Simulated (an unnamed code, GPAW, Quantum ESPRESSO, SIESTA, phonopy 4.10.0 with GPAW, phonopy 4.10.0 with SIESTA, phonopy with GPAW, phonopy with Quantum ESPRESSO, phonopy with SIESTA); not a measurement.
# Si3Ru (Pm-3m): frozen phonons in the unit cell, part 2 of 2

Is this structure of Si3Ru (Pm-3m) stable at the zone centre, and do the programs agree?

Quantum ESPRESSO 7.5; DFT LDA, scalar-relativistic, plane waves, JTH PAW pseudopotentials (first level; the others are named where they enter).

So far, highest optical zone-centre mode (no LO-TO term) (cm⁻¹): step 5 (from forces to phonons, Quantum ESPRESSO LDA (own cell)) 292.

The structure was built from a prototype and need not be the compound's stable phase.

**7. Displaced cells, GPAW LDA (own cell)**

Level of this step: DFT LDA, scalar-relativistic, plane waves, GPAW PAW setups (GPAW).

forces.py reads:

```python
import os
import numpy as np
from ase.io import read, write
from gpaw import GPAW, PW, FermiDirac
from glob import glob
from ase.parallel import parprint, world

def calculator(label):
    return GPAW(mode=PW(600), xc='LDA', kpts={'size': (12, 12, 12), 'gamma': True}, occupations=FermiDirac(0.1),
                convergence={'forces': 1e-4, 'density': 1e-7}, maxiter=200, txt=label + '.txt')

forces = []
for name in sorted(glob('POSCAR-*')):
    atoms = read(name, format='vasp')
    atoms.calc = calculator(name.replace('POSCAR', 'disp'))
    forces.append(atoms.get_forces())
    parprint(name, 'energy', round(atoms.get_potential_energy(), 6), 'eV  largest force', round(float(abs(forces[-1]).max()), 5), 'eV/A', flush=True)
if world.rank == 0:
    np.save('forces.npy', np.array(forces))
```

POSCAR reads:

```
Ru Si
 1.0000000000000000
     3.7325818999999978    0.0000000000000000    0.0000000000000000
     0.0000000000000000    3.7325818999999978    0.0000000000000000
     0.0000000000000000    0.0000000000000000    3.7325818999999978
 Ru  Si 
   1   3
Direct
  0.0000000000000000  0.0000000000000000  0.0000000000000000
  0.0000000000000000  0.5000000000000000  0.5000000000000000
  0.5000000000000000  0.0000000000000000  0.5000000000000000
  0.5000000000000000  0.5000000000000000  0.0000000000000000
```

displace.py reads:

```python
import phonopy
from phonopy.interface.calculator import read_crystal_structure, write_supercells_with_displacements

cell, info = read_crystal_structure('POSCAR', interface_mode='vasp')
ph = phonopy.Phonopy(cell, supercell_matrix=[1, 1, 1], primitive_matrix='P')
ph.generate_displacements(distance=0.02)
write_supercells_with_displacements('vasp', ph.supercell, ph.supercells_with_displacements)
ph.save('phonopy_disp.yaml')
print(len(ph.supercells_with_displacements), 'displaced supercells of', len(ph.supercell), 'atoms')
```

Run with:

```console
python displace.py
mpirun -n 2 gpaw python forces.py
```

Log:

```text
POSCAR-001 energy -27.936385 eV  largest force 0.07839 eV/A
POSCAR-002 energy -27.935423 eV  largest force 0.05544 eV/A
```

Worked out from the results:

```yaml
net_force_left_over_by_displaced_cell: 0, 0 eV/Å
```

The largest force components lie between 0.055 and 0.078 eV/Å.

**8. From forces to phonons, GPAW LDA (own cell)**

phonons.py reads:

```python
import numpy as np
import phonopy

ph = phonopy.load('phonopy_disp.yaml', produce_fc=False, is_nac=False)
f = np.load('forces.npy')
ph.forces = f - f.mean(axis=1, keepdims=True)
ph.produce_force_constants()
ph.symmetrize_force_constants()
ph.run_qpoints([[0, 0, 0]])
print('THz', np.round(ph.qpoints.frequencies[0], 3))
ph.set_irreps([0, 0, 0], degeneracy_tolerance=0.05)
ph.show_irreps()
```

Run with:

```console
python phonons.py
```

Log:

```text
THz [-4.304 -4.304 -4.304 -0.    -0.    -0.     4.087  4.087  4.087  8.769
  8.769  8.769]

-------------------------------
  Irreducible representations
-------------------------------
q-point: [0. 0. 0.]
Point group: m-3m
Point group at q-point: m-3m

Original rotation matrices:

     1         2         3         4         5         6
 --------  --------  --------  --------  --------  --------
  1  0  0  -1  0  0   0 -1  0   0  1  0  -1  0  0   1  0  0
  0  1  0   0 -1  0   1  0  0  -1  0  0   0 -1  0   0  1  0
  0  0  1   0  0 -1   0  0  1   0  0 -1   0  0  1   0  0 -1

     7         8         9        10        11        12
 --------  --------  --------  --------  --------  --------
  0  1  0   0 -1  0   1  0  0  -1  0  0   0 -1  0   0  1  0
 -1  0  0   1  0  0   0 -1  0   0  1  0  -1  0  0   1  0  0
  0  0  1   0  0 -1   0  0 -1   0  0  1   0  0 -1   0  0  1

    13        14        15        16        17        18
 --------  --------  --------  --------  --------  --------
 -1  0  0   1  0  0   0  1  0   0 -1  0   0  0  1   0  0 -1
  0  1  0   0 -1  0   1  0  0  -1  0  0   1  0  0  -1  0  0
  0  0 -1   0  0  1   0  0 -1   0  0  1   0  1  0   0 -1  0

    19        20        21        22        23        24
 --------  --------  --------  --------  --------  --------
  0  0  1   0  0 -1   0  0  1   0  0 -1   0  0  1   0  0 -1
  0 -1  0   0  1  0  -1  0  0   1  0  0   0  1  0   0 -1  0
  1  0  0  -1  0  0   0 -1  0   0  1  0  -1  0  0   1  0  0

    25        26        27        28        29        30
 --------  --------  --------  --------  --------  --------
  0  0 -1   0  0  1   0  0 -1   0  0  1   0  0 -1   0  0  1
  1  0  0  -1  0  0   0 -1  0   0  1  0  -1  0  0   1  0  0
  0 -1  0   0  1  0  -1  0  0   1  0  0   0  1  0   0 -1  0

    31        32        33        34        35        36
 --------  --------  --------  --------  --------  --------
  0  0 -1   0  0  1   0  1  0   0 -1  0   1  0  0  -1  0  0
[...]
37        38        39        40        41        42
 --------  --------  --------  --------  --------  --------
[...]
43        44        45        46        47        48
 --------  --------  --------  --------  --------  --------
[...]
Transformation matrix:

 1.000  0.000  0.000
 0.000  1.000  0.000
 0.000  0.000  1.000

Rotation matrices after transformation matrix:

     E         i        C4        S4       C4^2       sgh
 --------  --------  --------  --------  --------  --------
[...]
C4        S4       C4^2       sgh       C2        sgd
 --------  --------  --------  --------  --------  --------
[...]
C4^2       sgh       C2        sgd       C3        S6
 --------  --------  --------  --------  --------  --------
[...]
C2        sgd       C3        S6        C4        S4
 --------  --------  --------  --------  --------  --------
[...]
C3        S6        C2        sgd       C3        S6
 --------  --------  --------  --------  --------  --------
[...]
C4        S4        C3        S6        C4        S4
 --------  --------  --------  --------  --------  --------
[...]
0  1  0   0 -1  0   0  0  1   0  0 -1   0  0  1   0  0 -1
  1  0  0  -1  0  0   1  0  0  -1  0  0   0 -1  0   0  1  0

    C3        S6        C2        sgd       C3        S6
 --------  --------  --------  --------  --------  --------
  0 -1  0   0  1  0  -1  0  0   1  0  0   0 -1  0   0  1  0
  0  0  1   0  0 -1   0  0  1   0  0 -1   0  0 -1   0  0  1
 -1  0  0   1  0  0   0  1  0   0 -1  0   1  0  0  -1  0  0

    C2        sgd       C3        S6        C4        S4
 --------  --------  --------  --------  --------  --------
 -1  0  0   1  0  0   0  1  0   0 -1  0   1  0  0  -1  0  0
  0  0 -1   0  0  1   0  0 -1   0  0  1   0  0 -1   0  0  1
  0 -1  0   0  1  0  -1  0  0   1  0  0   0  1  0   0 -1  0

Character table:

  1 (  -4.304): T1u
    ( 3,   0.0) ( 3, 180.0) ( 1,   0.0) ( 1, 180.0) ( 1, 180.0) ( 1,   0.0)
    ( 1,   0.0) ( 1, 180.0) ( 1, 180.0) ( 1,   0.0) ( 1, 180.0) ( 1,   0.0)
    ( 1, 180.0) ( 1,   0.0) ( 1, 180.0) ( 1,   0.0) ( 0,   0.0) ( 0,   0.0)
    ( 1, 180.0) ( 1,   0.0) ( 0,   0.0) ( 0,   0.0) ( 1,   0.0) ( 1, 180.0)
    ( 0,   0.0) ( 0,   0.0) ( 1, 180.0) ( 1,   0.0) ( 0,   0.0) ( 0,   0.0)
    ( 1,   0.0) ( 1, 180.0) ( 0,   0.0) ( 0,   0.0) ( 1,   0.0) ( 1, 180.0)
    ( 0,   0.0) ( 0,   0.0) ( 1, 180.0) ( 1,   0.0) ( 0,   0.0) ( 0,   0.0)
    ( 1, 180.0) ( 1,   0.0) ( 0,   0.0) ( 0,   0.0) ( 1,   0.0) ( 1, 180.0)

  4 (  -0.000): T1u
    ( 3,   0.0) ( 3, 180.0) ( 1,   0.0) ( 1, 180.0) ( 1, 180.0) ( 1,   0.0)
    ( 1,   0.0) ( 1, 180.0) ( 1, 180.0) ( 1,   0.0) ( 1, 180.0) ( 1,   0.0)
    ( 1, 180.0) ( 1,   0.0) ( 1, 180.0) ( 1,   0.0) ( 0,   0.0) ( 0,   0.0)
    ( 1, 180.0) ( 1,   0.0) ( 0,   0.0) ( 0,   0.0) ( 1,   0.0) ( 1, 180.0)
    ( 0,   0.0) ( 0,   0.0) ( 1, 180.0) ( 1,   0.0) ( 0,   0.0) ( 0,   0.0)
    ( 1,   0.0) ( 1, 180.0) ( 0,   0.0) ( 0,   0.0) ( 1,   0.0) ( 1, 180.0)
    ( 0,   0.0) ( 0,   0.0) ( 1, 180.0) ( 1,   0.0) ( 0,   0.0) ( 0,   0.0)
    ( 1, 180.0) ( 1,   0.0) ( 0,   0.0) ( 0,   0.0) ( 1,   0.0) ( 1, 180.0)

  7 (   4.087): T2u
[...]
10 (   8.769): T1u
    ( 3,   0.0) ( 3, 180.0) ( 1,   0.0) ( 1, 180.0) ( 1, 180.0) ( 1,   0.0)
    ( 1,   0.0) ( 1, 180.0) ( 1, 180.0) ( 1,   0.0) ( 1, 180.0) ( 1,   0.0)
    ( 1, 180.0) ( 1,   0.0) ( 1, 180.0) ( 1,   0.0) ( 0,   0.0) ( 0,   0.0)
    ( 1, 180.0) ( 1,   0.0) ( 0,   0.0) ( 0,   0.0) ( 1,   0.0) ( 1, 180.0)
    ( 0,   0.0) ( 0,   0.0) ( 1, 180.0) ( 1,   0.0) ( 0,   0.0) ( 0,   0.0)
    ( 1,   0.0) ( 1, 180.0) ( 0,   0.0) ( 0,   0.0) ( 1,   0.0) ( 1, 180.0)
    ( 0,   0.0) ( 0,   0.0) ( 1, 180.0) ( 1,   0.0) ( 0,   0.0) ( 0,   0.0)
    ( 1, 180.0) ( 1,   0.0) ( 0,   0.0) ( 0,   0.0) ( 1,   0.0) ( 1, 180.0)
```

Numbers from this step:

```yaml
highest_optical_zone_centre_mode_no_lo_to_term: 292.5 cm⁻¹
lowest_optical_zone_centre_mode: -143.6 cm⁻¹
```

No LO-TO term; unit eigenvectors of the mass-weighted matrix. Modes at Γ, with each element's share of the kinetic energy (negative means imaginary):

```csv
mode,frequency (cm⁻¹),symmetry,Ru %,Si %
1,-143.6,T1u,41,59
2,-143.6,T1u,41,59
3,-143.6,T1u,41,59
4,0.0,T1u,55,45
5,0.0,T1u,55,45
6,0.0,T1u,55,45
7,136.3,T2u,0,100
8,136.3,T2u,0,100
9,136.3,T2u,0,100
10,292.5,T1u,4,96
11,292.5,T1u,4,96
12,292.5,T1u,4,96
```

The highest optical mode goes from 291.7 cm⁻¹ in the first level to 292.5 cm⁻¹, in a cell 0.4 % larger.

**9. The two compared: Quantum ESPRESSO LDA JTH PAW 40 (own cell) and GPAW LDA 600 (own cell)**

Both runs label their modes, so like is set beside like.

Numbers from this step:

```
root-mean-square difference : 1.93 cm⁻¹
largest difference          : 3.21 cm⁻¹
```

Optical modes, paired by symmetry label. Frequencies side by side, by row:

```
q (reciprocal lattice)  mode  Quantum ESPRESSO LDA JTH PAW 40 (own cell) (cm⁻¹)  GPAW LDA 600 (own cell) (cm⁻¹)
                 0 0 0     1                                             -143.2                          -143.6
                 0 0 0     2                                             -143.2                          -143.6
                 0 0 0     3                                             -143.2                          -143.6
                 0 0 0     7                                              139.5                           136.3
                 0 0 0     8                                              139.5                           136.3
                 0 0 0     9                                              139.5                           136.3
                 0 0 0    10                                              291.7                           292.5
                 0 0 0    11                                              291.7                           292.5
                 0 0 0    12                                              291.7                           292.5
```

The largest difference on the solved modes is 3.2 cm⁻¹, 1.1 % of the first level's highest frequency, on a mode that goes from 140 to 136 cm⁻¹.

**10. Displaced cells, SIESTA PBEsol DZP**

Strictly confined atomic orbitals (DZP) keep the basis small; forces then carry an error of the basis and a ripple from the real-space grid.

This step: DFT PBEsol, numerical atomic orbitals (DZP), PseudoDojo norm-conserving pseudopotentials converted to PSML (SIESTA 5.4.2).

forces.py reads:

```python
import os
import numpy as np
from ase.io import read, write
from ase.units import Rydberg
from ase.calculators.siesta import Siesta
from ase.calculators.siesta.parameters import Species
from glob import glob

def calculator(label):
    return Siesta(label='siesta', directory=label, command='mpirun -n 2 siesta < PREFIX.fdf > PREFIX.out', xc='PBEsol', basis_set='DZP',
                  energy_shift=0.002 * Rydberg, mesh_cutoff=800 * Rydberg, spin='non-polarized', pseudo_path=os.path.abspath('pseudo'), symlink_pseudos=True,
                  species=[Species(symbol=e, basis_set='DZP', pseudopotential=e + '.psml') for e in ['Ru', 'Si']],
                  fdf_arguments={'kgrid.MonkhorstPack': ['12 0 0 0.0', '0 12 0 0.0', '0 0 12 0.0'], 'SCF.DM.Tolerance': 1e-6, 'MaxSCFIterations': 200, 'SCF.MustConverge': True,
                                 'ElectronicTemperature': '0.1 eV', 'SCF.Mixer.Weight': 0.2, 'SCF.Mixer.History': 8, 'Diag.ParallelOverK': True,
                                 'Grid.CellSampling': ['0.5 0.5 0.0', '0.5 0.0 0.5', '0.0 0.5 0.5']})

forces = []
for name in sorted(glob('POSCAR-*')):
    atoms = read(name, format='vasp')
    atoms.calc = calculator(name.replace('POSCAR', 'disp'))
    forces.append(atoms.get_forces())
    print(name, 'energy', round(atoms.get_potential_energy(), 6), 'eV  largest force', round(float(abs(forces[-1]).max()), 5), 'eV/A', flush=True)
np.save('forces.npy', np.array(forces))
```

POSCAR reads:

```
Ru Si
 1.0000000000000000
     3.7274740999999976    0.0000000000000000    0.0000000000000000
     0.0000000000000000    3.7274740999999976    0.0000000000000000
     0.0000000000000000    0.0000000000000000    3.7274740999999976
 Ru  Si 
   1   3
Direct
  0.0000000000000000  0.0000000000000000  0.0000000000000000
  0.0000000000000000  0.5000000000000000  0.5000000000000000
  0.5000000000000000  0.0000000000000000  0.5000000000000000
  0.5000000000000000  0.5000000000000000  0.0000000000000000
```

displace.py is that of step 7.

Run with:

```console
python displace.py
python forces.py
```

Log:

```text
POSCAR-001 energy -3093.046969 eV  largest force 0.08413 eV/A
POSCAR-002 energy -3093.04615 eV  largest force 0.06751 eV/A
```

Numbers from this step:

```
net force left over, by displaced cell : 7.60e-4, 1.00e-5 eV/Å
```

The largest force components lie between 0.068 and 0.084 eV/Å.

**11. Force constants by phonopy, SIESTA PBEsol DZP**

phonons.py is that of step 8.

Run with:

```console
python phonons.py
```

Log:

```text
THz [-3.499 -3.499 -3.499 -0.    -0.     0.     5.438  5.438  5.438  9.919
  9.919  9.919]

-------------------------------
  Irreducible representations
-------------------------------
q-point: [0. 0. 0.]
Point group: m-3m
Point group at q-point: m-3m

Original rotation matrices:

     1         2         3         4         5         6
 --------  --------  --------  --------  --------  --------
  1  0  0  -1  0  0   0 -1  0   0  1  0  -1  0  0   1  0  0
  0  1  0   0 -1  0   1  0  0  -1  0  0   0 -1  0   0  1  0
  0  0  1   0  0 -1   0  0  1   0  0 -1   0  0  1   0  0 -1

     7         8         9        10        11        12
 --------  --------  --------  --------  --------  --------
[...]
13        14        15        16        17        18
 --------  --------  --------  --------  --------  --------
[...]
37        38        39        40        41        42
[...]
43        44        45        46        47        48
[...]
Transformation matrix:

 1.000  0.000  0.000
 0.000  1.000  0.000
 0.000  0.000  1.000
[...]
C4^2       sgh       C2        sgd       C3        S6
[...]
C2        sgd       C3        S6        C4        S4
[...]
C3        S6        C2        sgd       C3        S6
[...]
C4        S4        C3        S6        C4        S4
[...]
C3        S6        C2        sgd       C3        S6
 --------  --------  --------  --------  --------  --------
[...]
C2        sgd       C3        S6        C4        S4
 --------  --------  --------  --------  --------  --------
[...]
0  0 -1   0  0  1   0  0 -1   0  0  1   0  0 -1   0  0  1
  0 -1  0   0  1  0  -1  0  0   1  0  0   0  1  0   0 -1  0

Character table:

  1 (  -3.499): T1u
    ( 3,   0.0) ( 3, 180.0) ( 1,   0.0) ( 1, 180.0) ( 1, 180.0) ( 1,   0.0)
    ( 1,   0.0) ( 1, 180.0) ( 1, 180.0) ( 1,   0.0) ( 1, 180.0) ( 1,   0.0)
    ( 1, 180.0) ( 1,   0.0) ( 1, 180.0) ( 1,   0.0) ( 0,   0.0) ( 0,   0.0)
[...]
4 (  -0.000): T1u
[...]
7 (   5.438): T2u
[...]
10 (   9.919): T1u
[...]
( 0,   0.0) ( 0,   0.0) ( 1, 180.0) ( 1,   0.0) ( 0,   0.0) ( 0,   0.0)
    ( 1, 180.0) ( 1,   0.0) ( 0,   0.0) ( 0,   0.0) ( 1,   0.0) ( 1, 180.0)
```

Worked out from the results:

```
highest optical zone-centre mode (no LO-TO term) : 330.9 cm⁻¹
lowest optical zone-centre mode                  : -116.7 cm⁻¹
```

No LO-TO term; unit eigenvectors of the mass-weighted matrix. Modes at Γ, with each element's share of the kinetic energy (negative means imaginary):

```csv
mode,frequency (cm⁻¹),symmetry,Ru %,Si %
1,-116.7,T1u,40,60
2,-116.7,T1u,40,60
3,-116.7,T1u,40,60
4,0.0,T1u,55,45
5,0.0,T1u,55,45
6,0.0,T1u,55,45
7,181.4,T2u,0,100
8,181.4,T2u,0,100
9,181.4,T2u,0,100
10,330.9,T1u,5,95
11,330.9,T1u,5,95
12,330.9,T1u,5,95
```

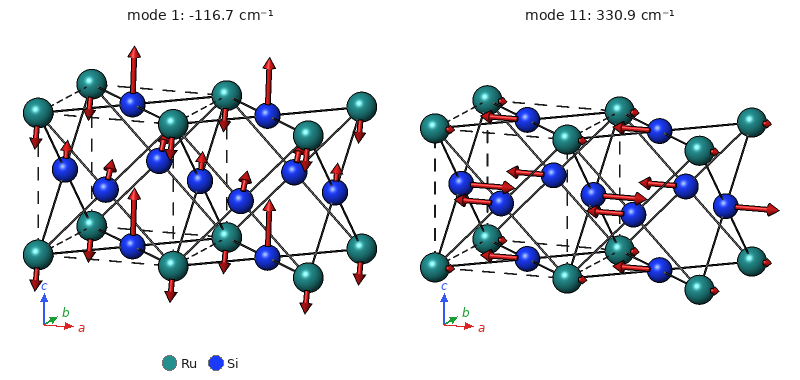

Displacement patterns of modes 1 and 11 at Γ; arrows are exaggerated. 2×1×1 cells are drawn. Some periodic images of atoms are drawn too.

The highest optical mode goes from 292 cm⁻¹ in the first level to 331 cm⁻¹ in the same cell, which was relaxed with LDA and not with PBEsol.

**12. The two compared: Quantum ESPRESSO LDA JTH PAW 40 (own cell) and SIESTA PBEsol DZP**

Numbers from this step:

```
root-mean-square difference : 36.47 cm⁻¹
largest difference          : 41.89 cm⁻¹
```

Optical modes, paired by symmetry label. Frequencies side by side, by row:

```
q (reciprocal lattice)  mode  Quantum ESPRESSO LDA JTH PAW 40 (own cell) (cm⁻¹)  SIESTA PBEsol DZP (cm⁻¹)
                 0 0 0     1                                             -143.2                    -116.7
                 0 0 0     2                                             -143.2                    -116.7
                 0 0 0     3                                             -143.2                    -116.7
                 0 0 0     7                                              139.5                     181.4
                 0 0 0     8                                              139.5                     181.4
                 0 0 0     9                                              139.5                     181.4
                 0 0 0    10                                              291.7                     330.9
                 0 0 0    11                                              291.7                     330.9
                 0 0 0    12                                              291.7                     330.9
```

The largest difference on the solved modes is 41.9 cm⁻¹, 14 % of the first level's highest frequency, on a mode that goes from 140 to 181 cm⁻¹.

**13. Displaced cells, GPAW LDA szp(dzp)**

Atomic orbitals (szp(dzp)) on a grid make a smaller and less complete basis than plane waves.

This step: DFT LDA, scalar-relativistic, numerical atomic orbitals (szp(dzp)), GPAW PAW setups (GPAW 26.7.0).

forces.py reads:

```python
import os
import numpy as np
from ase.io import read, write
from gpaw import GPAW, FermiDirac
from glob import glob
from ase.parallel import parprint, world

def calculator(label):
    return GPAW(mode='lcao', basis='szp(dzp)', h=0.14, xc='LDA', kpts={'size': (12, 12, 12), 'gamma': True},
                occupations=FermiDirac(0.1), convergence={'density': 1e-7}, maxiter=200, txt=label + '.txt')

forces = []
for name in sorted(glob('POSCAR-*')):
    atoms = read(name, format='vasp')
    atoms.calc = calculator(name.replace('POSCAR', 'disp'))
    forces.append(atoms.get_forces())
    parprint(name, 'energy', round(atoms.get_potential_energy(), 6), 'eV  largest force', round(float(abs(forces[-1]).max()), 5), 'eV/A', flush=True)
if world.rank == 0:
    np.save('forces.npy', np.array(forces))
```

POSCAR is that of step 10.

displace.py is that of step 10.

Run with:

```console
python displace.py
mpirun -n 2 gpaw python forces.py
```

Log:

```text

```

The run was cut off at its time limit.

The time allotted to this level ran out, so this level gives no phonons.

**14. The ladder**

Results are set side by side.

Optical modes at the zone centre, no LO-TO term. Levels:

```csv
level,volume (Å³/atom),highest (cm⁻¹),median (cm⁻¹),lowest optical (cm⁻¹),imaginary modes
Quantum ESPRESSO LDA JTH PAW 40 (own cell),12.95,291.7,139.5,-143.2,3
GPAW LDA 600 (own cell),13,292.5,136.3,-143.6,3
SIESTA PBEsol DZP,12.95,330.9,181.4,-116.7,3
```

The highest mode spans 291.7 to 330.9 cm⁻¹ over the rows.

**15. Outcome**

```yaml
space_group_after_relaxation: Pm-3m
highest_and_lowest_optical_mode_quantum_espresso_lda_jth_paw_40_own_cell: 292 and -143 cm⁻¹
highest_and_lowest_optical_mode_gpaw_lda_600_own_cell: 292 and -144 cm⁻¹
highest_and_lowest_optical_mode_siesta_pbesol_dzp: 331 and -117 cm⁻¹
highest_optical_zone_centre_mode_no_lo_to_term_first_level: 291.7 cm⁻¹
```

**Reading.** With Quantum ESPRESSO LDA the optical modes of Si3Ru at the zone centre run from 143i to 292 cm⁻¹, so the structure is a saddle point at this level. In the first level's cell, SIESTA PBEsol DZP misses Quantum ESPRESSO LDA JTH PAW 40 by 13 % of its highest frequency (root mean square). Each in its own relaxed cell, GPAW LDA 600 misses Quantum ESPRESSO LDA JTH PAW 40 by 0.66 % of its highest frequency (root mean square). GPAW LDA 600 (own cell) and SIESTA PBEsol DZP stand 13 % apart by the same measure. Imaginary modes count as negative numbers here; near zero a small change of the force constants moves a frequency far, so these shares overstate differences in soft modes and another measure could rank the levels otherwise. No phonons were obtained from GPAW LDA szp(dzp). Every level has imaginary modes at the zone centre, so this structure is a saddle point. These are harmonic frequencies at zero temperature: anharmonic shifts and linewidths and thermal expansion are left out. In a metal the frequencies hang on the k mesh and the smearing, most of all near Kohn anomalies. The unnamed code's run uses PAW files made for PBE under another functional. The structure is a hypothetical one, built on a prototype. The electrons are smeared by 0.1 eV in the forces, which acts like an electron temperature; in a metal or semimetal, modes can move by several per cent with it and with the k mesh.

[Host names and launcher messages were left out of these logs when they were recorded.]

[Logs are printed without paths, hosts, clocks, repeated set-up lines and the standing remarks that a program may print on its own settings, such as how far it seeks lower states.]

[Hosts, paths, dates, database ids (printed as entryN), source tags and the programs' standing remarks are cut or masked in the printed files.]
